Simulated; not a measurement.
**Stack of 1T-SnS2 under 1T-HfS2, upper layer turned by 180° in a perpendicular field**

Aim: how the stack of 1T-SnS2 under 1T-HfS2, upper layer turned by 180° screens a field along its normal, and what the field does to its bands. A positive field points along +c.

Calculated with an electronic-structure code; plane-wave DFT, PBE-D3(BJ), built-in PAW.

## 1. Set-up

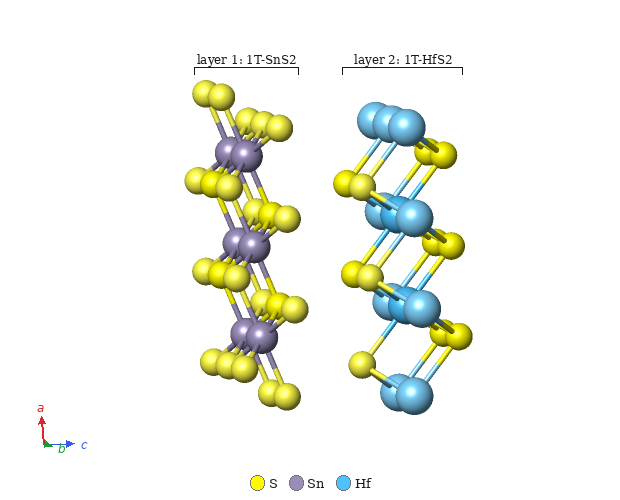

The cell as given, from the side, with the c axis across the page (sulfur yellow, tin purple, hafnium blue). 2×1×1 cells are drawn. Some periodic images of atoms are drawn too.

The cell holds 6 atoms: 4 S, 1 Sn and 1 Hf. Its edges and angles: a = 3.670 Å, b = 3.670 Å, c = 47.027 Å, α = 90.0°, β = 90.0°, γ = 120.0°. Regions: layer 1: 1T-SnS2, 3 atoms (2 S and 1 Sn); layer 2: 1T-HfS2, 3 atoms (2 S and 1 Hf). Vacuum lies along c.

## 2. Relaxation

The starting cell is a guess, so the in-plane lattice and the atoms are relaxed first, with the slab cut off from its images along the normal.

The input, input.yaml:

```yaml
crystal:
  lattice:
    - [3.67, 0.0, 0.0]
    - [-1.835, 3.1783132319, 0.0]
    - [0.0, 0.0, 47.0273260323]
  atoms:
    - { symbol: S, position: [0.6666666667, 0.3333333333, 0.414652536] }
    - { symbol: Sn, position: [0.0, 0.0, 0.433951601] }
    - { symbol: S, position: [0.3333333333, 0.6666666667, 0.4532506659] }
    - { symbol: S, position: [0.6666666667, 0.3333333333, 0.5170433638] }
    - { symbol: Hf, position: [0.3333333333, 0.6666666667, 0.5511954139] }
    - { symbol: S, position: [0.0, 0.0, 0.585347464] }
  periodic: [true, true, false]
kpoints:
  mp_grid: { grid: [12, 12, 1] }
hamiltonian:
  xc: pbe
  dispersion: d3bj
scf:
  occupations: { method: fermi_dirac, width: 0.05 }
  convergence: { dr2_threshold: 1.0e-09 }
relax:
  f_tol: 0.004
  max_steps: 90
  cell: {}
output:
  write_potential: true
  write_density: true
  volumetric_format: npy
```

Command:

```console
$ dft run input.yaml --threads 4 --pin off --max-ram 8192MiB --backend cpu --events-out ev --progress --plain --runs-dir out
```

Numbers of over 12 decimals in the logs are rounded to 6 here.

What it wrote:

```text
Warning: relax.cell: scf.convergence.dr2_threshold = 1e-9 eV is looser than the 1.84624198955e-10 eV advised for a relaxation that steers and ends on the stress (1e-10 eV for each atom of the cell: 6, times the square of relax.cell.stress_2d_tol = 0.05 N/m over 18.0 Å (the atoms' height at the walk's start and 5 Å past either face), 2.774e-2 GPa, over a crystal's default 0.05). What an SCF threshold leaves in a stress goes as its square root, and in the free energy as the threshold itself, and one threshold admits the most on a small cell: [figures from the program's tests cut] Set scf.convergence.dr2_threshold to 1.84624198955e-10 eV or tighter. [rest of the remark cut]
Engine: dft, x86_64-unknown-linux-gnu
Pseudopotentials: kind: paw
Pseudopotential: S, paw, valence charge 6, recommended cutoff 420 eV (normal), S.paw
Pseudopotential: Sn, paw, valence charge 14, recommended cutoff 420 eV (normal), Sn.paw
Pseudopotential: Hf, paw, valence charge 26, recommended cutoff 420 eV (normal), Hf.paw
Functional definition: PBE
  parameter kappa = 0.804
  parameter beta = 0.066725
  exchange = pbe_x(kappa = kappa, mu = beta*pi^2/3)
  correlation = pbe_c(beta = beta)
Crystal: 6 atoms, lattice volume = 548.546 Å³
Basis set: ecut = 420 eV, 10669 PW (Γ), exchange–correlation on 50×50×640 points (8 copies of the dense FFT grid, shifted against one another)
Bands: 39, of which v1, the nominal top of the filled ones, is band 32 counted from 1 (31 counted from 0)
Symmetry: 6 space group operations
Space group: P3m1 (ITA 156), of the structure as read, at distance tolerance 8.2e-5 Å
k-points: 19 of 144 (time reversal used)
Non-local potential: S, projectors of the file, l = 0: 2, l = 1: 2, l = 2: 2
Non-local potential: Sn, projectors of the file, l = 0: 2, l = 1: 2, l = 2: 2, l = 3: 2
Non-local potential: Hf, projectors of the file, l = 0: 3, l = 1: 2, l = 2: 2, l = 3: 3
PAW form: soft (Blöchl's): semilocal exchange-correlation on the pseudo side does not see the compensation charge
PAW one-centre angular grid: S, 110 points (default); XC on 64 Gauss nodes
PAW one-centre angular grid: Sn, 590 points (default); XC on 64 Gauss nodes
PAW one-centre angular grid: Hf, 590 points (default); XC on 64 Gauss nodes
Initial density: superposition of atomic densities (neutral atoms: chi_scale 0, normalization atom), corrected by the library's trained network
Initial wavefunctions: pseudopotential atomic-orbital guess
Functional: x = pbe(κ = 0.804, μ = 0.219515), c = pbe(β = 0.066725)
SCF iter   1: F=—  HF=-25357.119535 eV  |F-HF|=—  |Δ(HF+E_count)|=         —  Δρ=1.80e-3  dr2=5.50e-2  ethr=1.77e-3  ⟨swp⟩=18.9  Hψ=6011  notcnv=0  defer=5
preconditioner: auto → Resta (q_TF=auto, 1.907 Å⁻¹)  ε∞=1.7  [insulator: Δε(μ)=0.879 eV  Ē_g=13.738 eV  σ=0.050 eV  W_gap=1.00  n_scr=28 (ndim 8)  ℏωp=11.9 eV  f_vac=0.752  D(μ)=0.00/eV (n_scr^D=0)  ε∞_Penn≈1.7  vacuum switching on, ρ_ref=1.4e-2 e/Å³]
SCF iter   2: F=—  HF=-25357.106574 eV  |F-HF|=—  |Δ(HF+E_count)|=   1.30e-2  Δρ=1.05e-3  dr2=3.20e-2  ethr=8.60e-5  ⟨swp⟩=3.6  Hψ=1830  notcnv=0  defer=35
SCF iter   3: F=—  HF=-25357.105679 eV  |F-HF|=—  |Δ(HF+E_count)|=   8.95e-4  Δρ=7.43e-4  dr2=2.60e-2  ethr=4.99e-5  ⟨swp⟩=3.1  Hψ=1178  notcnv=0  defer=35
SCF iter   4: F=—  HF=-25357.103333 eV  |F-HF|=—  |Δ(HF+E_count)|=   2.35e-3  Δρ=3.26e-4  dr2=1.70e-3  ethr=4.06e-5  ⟨swp⟩=2.1  Hψ=1026  notcnv=0  defer=36
SCF iter   5: F=—  HF=-25357.103361 eV  |F-HF|=—  |Δ(HF+E_count)|=   2.83e-5  Δρ=1.55e-4  dr2=1.66e-4  ethr=2.65e-6  ⟨swp⟩=3.1  Hψ=1264  notcnv=0  defer=35
SCF iter   6: F=—  HF=-25357.103500 eV  |F-HF|=—  |Δ(HF+E_count)|=   1.39e-4  Δρ=5.23e-5  dr2=1.48e-5  ethr=2.59e-7  ⟨swp⟩=3.0  Hψ=1442  notcnv=0  defer=35
SCF iter   7: F=—  HF=-25357.103495 eV  |F-HF|=—  |Δ(HF+E_count)|=   5.33e-6  Δρ=2.38e-5  dr2=6.43e-6  ethr=2.32e-8  ⟨swp⟩=2.9  Hψ=1550  notcnv=0  defer=35
SCF iter   8: F=—  HF=-25357.103494 eV  |F-HF|=—  |Δ(HF+E_count)|=   8.54e-7  Δρ=7.73e-6  dr2=5.57e-7  ethr=1.00e-8  ⟨swp⟩=3.6  Hψ=1487  notcnv=0  defer=35
SCF iter   9: F=—  HF=-25357.103560 eV  |F-HF|=—  |Δ(HF+E_count)|=   6.57e-5  Δρ=3.07e-6  dr2=4.10e-8  ethr=8.70e-10  ⟨swp⟩=3.1  Hψ=1709  notcnv=0  defer=35
SCF iter  10: F=—  HF=-25357.103560 eV  |F-HF|=—  |Δ(HF+E_count)|=   5.81e-8  Δρ=1.16e-6  dr2=4.30e-9  ethr=6.41e-11  ⟨swp⟩=3.1  Hψ=1532  notcnv=0  defer=35
SCF iter  11: F=-25357.103560 eV  HF=-25357.103560 eV  |F-HF|=4.41e-9  |Δ(HF+E_count)|=   2.77e-8  Δρ=3.50e-7  dr2=3.93e-10  ethr=1.56e-12  ⟨swp⟩=13.1  Hψ=6576  notcnv=0
SCF 1 converged in 11 iterations: F = -25357.103560 eV  dr2 = 3.93e-10
  greatest PAW one-centre occupation: 0.999 electrons in one spin orbital (limit 2), on the Hf atom at site 4 (counted from 0), in its partial waves of l = 0
relax step   1: F+E_penalty+E_count = -25357.10355970 eV  Δ(F+E_penalty+E_count) = +0.000e0 eV  max|allowed force component| = 6.570e0 eV/Å  Δτ_max = 0.0000 Å  P = +22.414 N/m  Ω = 548.546 Å³  fix = [c, alpha, beta]  reactions: c +0.000 N/m  (11 SCF iters, accepted)
Crystal: 6 atoms, lattice volume = 556.271 Å³
Basis set: ecut = 420 eV, 10921 PW (Γ), exchange–correlation on 50×50×640 points (8 copies of the dense FFT grid, shifted against one another)
Initial density: handed on by an earlier stage of this run
Initial wavefunctions: those handed on with the density
iter 1 solved again at ethr=3.50e-4 eV; its pass at ethr=3.10e-3 eV (dr2=2.24e-1 eV) is discarded
SCF iter   1: F=—  HF=-25359.635356 eV  |F-HF|=—  |Δ(HF+E_count)|=         —  Δρ=4.63e-3  dr2=2.19e-1  ethr=3.50e-4  ⟨swp⟩=3.0  Hψ=5909  notcnv=0  defer=2
preconditioner: auto → Resta (q_TF=auto, 1.903 Å⁻¹)  ε∞=1.8  [insulator: Δε(μ)=0.817 eV  Ē_g=13.503 eV  σ=0.050 eV  W_gap=1.00  n_scr=28 (ndim 8)  ℏωp=11.8 eV  f_vac=0.751  D(μ)=0.00/eV (n_scr^D=0)  ε∞_Penn≈1.8  vacuum switching on, ρ_ref=1.3e-2 e/Å³]
SCF iter   2: F=—  HF=-25359.588457 eV  |F-HF|=—  |Δ(HF+E_count)|=   4.69e-2  Δρ=2.11e-3  dr2=3.08e-2  ethr=3.42e-4  ⟨swp⟩=5.1  Hψ=1663  notcnv=0  defer=8
SCF iter   3: F=—  HF=-25359.585785 eV  |F-HF|=—  |Δ(HF+E_count)|=   2.67e-3  Δρ=1.26e-3  dr2=1.63e-2  ethr=4.81e-5  ⟨swp⟩=2.7  Hψ=1282  notcnv=0  defer=35
SCF iter   4: F=—  HF=-25359.584778 eV  |F-HF|=—  |Δ(HF+E_count)|=   1.01e-3  Δρ=7.10e-4  dr2=7.18e-3  ethr=2.55e-5  ⟨swp⟩=2.4  Hψ=1019  notcnv=0  defer=35
SCF iter   5: F=—  HF=-25359.584260 eV  |F-HF|=—  |Δ(HF+E_count)|=   5.18e-4  Δρ=3.61e-4  dr2=7.98e-4  ethr=1.12e-5  ⟨swp⟩=2.4  Hψ=988  notcnv=0  defer=35
[...]
SCF iter  12: F=—  HF=-25360.845302 eV  |F-HF|=—  |Δ(HF+E_count)|=  1.67e-10  Δρ=2.38e-7  dr2=1.22e-9  ethr=6.16e-12  ⟨swp⟩=3.1  Hψ=1474  notcnv=0  defer=29
SCF iter  13: F=-25360.845302 eV  HF=-25360.845302 eV  |F-HF|=1.20e-10  |Δ(HF+E_count)|=    0.00e0  Δρ=1.00e-7  dr2=6.64e-11  ethr=1.56e-12  ⟨swp⟩=11.5  Hψ=5596  notcnv=0
SCF 3 converged in 13 iterations: F = -25360.845302 eV  dr2 = 6.64e-11
relax step   3: F+E_penalty+E_count = -25360.84530210 eV  Δ(F+E_penalty+E_count) = -1.261e0 eV  max|allowed force component| = 2.031e0 eV/Å  Δτ_max = 0.1947 Å  P = +1.272 N/m  Ω = 554.138 Å³  energy of the carried Pulay correction = -5.291e-4 eV  fix = [c, alpha, beta]  reactions: c +0.000 N/m  (13 SCF iters, accepted)
[...]
relax step   4: F+E_penalty+E_count = -25361.23890511 eV  Δ(F+E_penalty+E_count) = -3.936e-1 eV  max|allowed force component| = 2.641e-1 eV/Å  Δτ_max = 0.1942 Å  P = -0.024 N/m  Ω = 543.978 Å³  energy of the carried Pulay correction = +4.362e-4 eV  fix = [c, alpha, beta]  reactions: c -0.000 N/m  (11 SCF iters, accepted)
[...]
relax step   5: F+E_penalty+E_count = -25361.27042068 eV  Δ(F+E_penalty+E_count) = -3.152e-2 eV  max|allowed force component| = 1.301e-1 eV/Å  Δτ_max = 0.1949 Å  P = -0.234 N/m  Ω = 542.631 Å³  energy of the carried Pulay correction = +5.656e-4 eV  fix = [c, alpha, beta]  reactions: c -0.000 N/m  (12 SCF iters, accepted)
[...]
relax step   6: F+E_penalty+E_count = -25361.27288939 eV  Δ(F+E_penalty+E_count) = -2.469e-3 eV  max|allowed force component| = 4.515e-2 eV/Å  Δτ_max = 0.0162 Å  P = -0.060 N/m  Ω = 539.276 Å³  energy of the carried Pulay correction = +8.890e-4 eV  fix = [c, alpha, beta]  reactions: c -0.000 N/m  (10 SCF iters, accepted)
[...]
relax step   7: F+E_penalty+E_count = -25361.27301967 eV  Δ(F+E_penalty+E_count) = -1.303e-4 eV  max|allowed force component| = 7.633e-3 eV/Å  Δτ_max = 0.0070 Å  P = -0.043 N/m  Ω = 539.719 Å³  energy of the carried Pulay correction = +8.462e-4 eV  fix = [c, alpha, beta]  reactions: c -0.000 N/m  (9 SCF iters, accepted)
[...]
relax step   8: F+E_penalty+E_count = -25361.27304136 eV  Δ(F+E_penalty+E_count) = -2.170e-5 eV  max|allowed force component| = 5.758e-4 eV/Å  Δτ_max = 0.0010 Å  P = -0.003 N/m  Ω = 539.574 Å³  energy of the carried Pulay correction = +8.603e-4 eV  fix = [c, alpha, beta]  reactions: c -0.000 N/m  (8 SCF iters, accepted)
Initial wavefunctions: pseudopotential atomic-orbital guess (no wavefunctions were taken with the density)
iter 1 solved again at ethr=2.48e-7 eV; its pass at ethr=3.10e-3 eV (dr2=1.59e-4 eV) is discarded
SCF iter   1: F=—  HF=-25361.272556 eV  |F-HF|=—  |Δ(HF+E_count)|=         —  Δρ=8.01e-6  dr2=4.96e-8  ethr=2.48e-7  ⟨swp⟩=6.3  Hψ=9188  notcnv=0
eigensolver tolerance schedule: the retry pair's looser diagonalisation over-reported the residual by 3193.18 of it (diagonalisation noise at 0.34 of the residual, at the tolerance the schedule requests for it); recorded, not acted on — ethr = c·dr2/N_el stays at c = 1.0e-1
SCF iter   2: F=—  HF=-25361.272593 eV  |F-HF|=—  |Δ(HF+E_count)|=   3.69e-5  Δρ=4.56e-6  dr2=4.30e-8  ethr=7.76e-11  ⟨swp⟩=5.4  Hψ=2805  notcnv=0
SCF iter   3: F=—  HF=-25361.272593 eV  |F-HF|=—  |Δ(HF+E_count)|=   1.12e-8  Δρ=2.41e-6  dr2=1.33e-8  ethr=6.72e-11  ⟨swp⟩=2.3  Hψ=1353  notcnv=0
SCF iter   4: F=—  HF=-25361.272593 eV  |F-HF|=—  |Δ(HF+E_count)|=   1.31e-8  Δρ=1.26e-6  dr2=2.87e-8  ethr=2.08e-11  ⟨swp⟩=3.1  Hψ=1442  notcnv=0
SCF iter   5: F=-25361.272593 eV  HF=-25361.272593 eV  |F-HF|=3.27e-10  |Δ(HF+E_count)|=   1.12e-9  Δρ=4.74e-7  dr2=9.36e-10  ethr=1.56e-12  ⟨swp⟩=15.9  Hψ=7233  notcnv=0
SCF 9 converged in 5 iterations: F = -25361.272593 eV  dr2 = 9.36e-10
relax step   9: F+E_penalty+E_count = -25361.27259255 eV  Δ(F+E_penalty+E_count) = +4.488e-4 eV  max|allowed force component| = 4.923e-4 eV/Å  Δτ_max = 0.0000 Å  P = -0.039 N/m  Ω = 539.574 Å³  fix = [c, alpha, beta]  reactions: c -0.000 N/m  stress off target by 3.87e-2 N/m on what of the cell is left free  SCF on the basis re-selected at this cell (its energy is not comparable with the rows above)  (5 SCF iters)
basis re-selected at this cell: Δ(F+E_penalty+E_count) = +4.488e-4 eV, ΔP = -0.035 N/m vs the last step (what re-selecting the basis moved, of the pressure what is left beyond the Pulay correction that the steps carried, after the strain that the cell walked since its last selection, with what the two solves' SCF thresholds leave and, on support functions, any second-order correction that the steps lacked; it is no m [...]
WARN: The output density's exchange-correlation potential varies sharply where the density is thin. Do not read a vacuum level from v_tot or v_xc, or from such a field of the output density. On a cell that repeats whose density bears no net charge and no dipole along the vacuum's axis use v_es (v_loc + v_h of the components); under efield.dipole_correction with no amplitude use v_es + v_field, which holds any externa [...]
SCF converged after 5 iterations
Free energy (F): -25361.272593 eV
Harris-Foulkes:  -25361.272593 eV  (|F-HF|=3.27e-10)
Internal energy: -25361.272592 eV  (E = F + TS)
E sigma→0 (E₀):  -25361.272592 eV
Entropy (-TS):   -0.000000 eV (-0.000 meV/atom)
Fermi energy:    -5.856772 eV
--- Per-component energies (eV) ---
  E_band       = -1250.418559
  E_kinetic    = 1034.587817
  E_local      = -275753.848181  (includes V_loc(G=0)·N_el)
  E_nonlocal   = -1159.862045
  E_hartree    = 137148.859947
  E_xc         = -1068.646360
  E_vxc        = -709.304219  (∫ρ·V_xc dr)
  E_paw        = -13470.648527  (= ΣΔE_a)
  E_vpaw       = 1040.282866  (= ΣTr[D̂ρ^β])
  E_aug_tail   = 0.000004  (compensation charges beyond the density's cutoff)
  E_ewald      = 127909.941757
  E_disp       = -1.657004  (pairwise vdW)
  E_smearing   = -0.000000  (= −TS)
  E_closure    = 0.000000  (closes the sum)
  Σ components = -25361.272593   (vs F -25361.272593, Δ=0.00e0)
--- Forces (eV/Å), atoms counted from 1 ---
  atom   1  S      0.00000000    -0.00000000    -0.00016384
  atom   2  Sn    -0.00000000     0.00000000     0.00009896
  atom   3  S     -0.00000000     0.00000000     0.00044478
  atom   4  S      0.00000000    -0.00000000     0.00008752
  atom   5  Hf     0.00000000    -0.00000000     0.00002295
  atom   6  S     -0.00000000     0.00000000    -0.00049274
  max |Σ_I F_I| component: 2.37e-6 eV/Å
--- 2D stress c σ (N/m, compression-positive) ---
       -0.038670       0.000000       0.000000
        0.000000      -0.038670       0.000000
        0.000000       0.000000      -0.000000
  P = ½ c Tr σ = -0.0387 N/m
--- Band table (eV; the first three rows and the last of 19) ---
  k-point 0: bands = [... 28 lower, -6.7884, -6.7884, -6.4279, -6.4279, -4.3511, -4.3511, -4.1268, -3.5452, ... 3 higher]
  k-point 1: bands = [... 28 lower, -6.9345, -6.7751, -6.7367, -6.6144, -4.3262, -4.1016, -3.8622, -3.3784, ... 3 higher]
  k-point 2: bands = [... 28 lower, -7.5302, -7.0154, -6.7059, -6.6861, -4.4718, -3.6966, -3.5862, -3.0453, ... 3 higher]
  k-point 18: bands = [... 28 lower, -8.2722, -8.2534, -7.3528, -7.3417, -4.1052, -3.6240, -2.8059, -2.7754, ... 3 higher]
  the weakly bound empty levels are not read free of the cell's end (no_gap_told)
--- Relaxed structure (8 steps of the walk, 8 accepted, 1 SCFs on fresh bases) ---
  F+E_penalty+E_count = -25361.27259255 eV   max|allowed force component| = 4.923e-4 eV/Å   (the final SCF, on the basis selected at the relaxed cell)
  cell:  # Å, volume = 539.5736 Å³
    - [3.639862, 0.0, 0]
    - [-1.819931, 3.152213, 0]
    - [0, 0, 47.0273260323]
  atoms:
    - { symbol: S, position: [0.666667, 0.333333, 0.398057] }
    - { symbol: Sn, position: [0, 0, 0.429787] }
    - { symbol: S, position: [0.333333, 0.666667, 0.461457] }
    - { symbol: S, position: [0.666667, 0.333333, 0.524694] }
    - { symbol: Hf, position: [0.333333, 0.666667, 0.555362] }
    - { symbol: S, position: [0, 0, 0.586084] }
```

Wall time 4.1 min (4 threads of Intel Xeon at 2.50GHz (Skylake/Cascade Lake), shared host); peak memory 1.1 GiB; 15 min of CPU time.

The steps of the relaxation:

| step | energy less that of the first step (eV) | largest force component (eV/Å) | volume (Å³) |
| --- | --- | --- | --- |
| 1 | 0.0000 | 6.5703 | 548.55 |
| 2 | -2.4807 | 4.1731 | 556.27 |
| 3 | -3.7417 | 2.0310 | 554.14 |
| 4 | -4.1353 | 0.2641 | 543.98 |
| 5 | -4.1669 | 0.1301 | 542.63 |
| 6 | -4.1693 | 0.0452 | 539.28 |
| 7 | -4.1695 | 0.0076 | 539.72 |
| 8 | -4.1695 | 0.0006 | 539.57 |
| 9* | -4.1690 | 0.0005 | 539.57 |

Relaxation steps marked * repeat the geometry before them on a plane-wave basis chosen anew for their cell, so energy and pressure can jump there.

The run keeps the 6 symmetry operations that it works with, so distortions that break them were not tested.

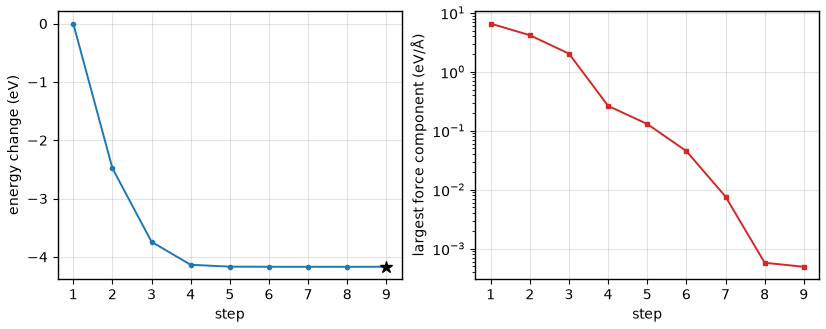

Energy and largest force along the relaxation. Stars mark steps on a basis chosen anew.

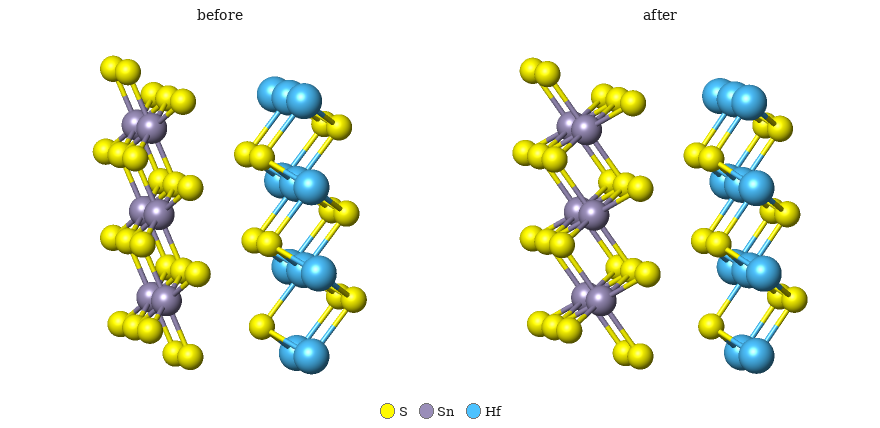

The structure before and after the relaxation, drawn at the same scale.

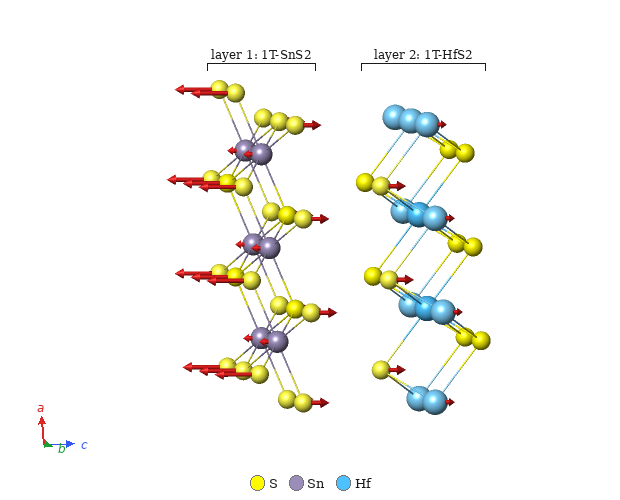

Displacements in the relaxation, exaggerated, measured against the changing cell; the longest in the cell stands for 0.78 Å. 2×1×1 cells are drawn. Some periodic images of atoms are drawn too.

| cell as run | before | after | change |
| --- | --- | --- | --- |
| a (Å) | 3.670 | 3.640 | -0.8 % |
| b (Å) | 3.670 | 3.640 | -0.8 % |

The atoms that moved most (Å, along periodic axes as changes of fractional coordinates times the final cell, across vacuum about the mean position):

| atom | dx | dy | dz | length |
| --- | --- | --- | --- | --- |
| S1 | 0.000 | 0.000 | -0.780 | 0.780 |
| S3 | 0.000 | 0.000 | 0.386 | 0.386 |
| S4 | 0.000 | 0.000 | 0.360 | 0.360 |
| Hf5 | 0.000 | 0.000 | 0.196 | 0.196 |
| Sn2 | 0.000 | 0.000 | -0.196 | 0.196 |
| S6 | 0.000 | 0.000 | 0.035 | 0.035 |

Final coordinates:

```xyz
6
Lattice="3.6399 0.0000 0.0000 -1.8199 3.1522 0.0000 0.0000 0.0000 47.0273" Properties=species:S:1:pos:R:3
S     1.8199    1.0507   18.7196
Sn    0.0000    0.0000   20.2117
S     0.0000    2.1015   21.7011
S     1.8199    1.0507   24.6749
Hf    0.0000    2.1015   26.1172
S     0.0000    0.0000   27.5620
```

The lattice constant a goes from 3.670 to 3.640 Å.

[end of part 1 of 3]

[Logs are printed without paths, hosts, clocks, repeated set-up lines and the standing remarks that a program may print on its own settings, such as how far it seeks lower states.]

[Hosts, paths, dates, database ids (printed as entryN), source tags and the programs' standing remarks are cut or masked in the printed files.]

[Maps of the electrostatic potential energy from the program leave out the sawtooth potential of an applied field or a dipole correction, so their vacuum need not be flat; planar profiles and work functions include it.]
